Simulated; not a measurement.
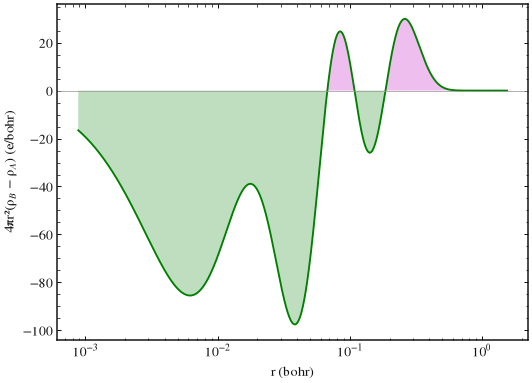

Two nuclei with the same 17 electrons, [Ne] 3s2 3p5, were computed: La⁴⁰⁺; U⁷⁵⁺. Method: scalar-relativistic Kohn-Sham, r2SCAN, spin-unpolarised, spherical densities, finite nucleus; computed with the in-house radial solver.

The plot shows the radial density of run B less that of run A; on the logarithmic r axis, areas aren't charges.

### Assign A and B and describe the change of the density.

A is U⁷⁵⁺; B is La⁴⁰⁺. B holds 5.4 electrons more than A where the difference is positive (most at r = 0.26 bohr) and 5.4 electrons fewer where it is negative (most at r = 0.038 bohr), with no net change. The larger nuclear charge draws every shell in.

Cost: of two timed runs behind this, the shorter needed 0.05 s of wall time and the longer 0.06 s, on one thread (processor not recorded).
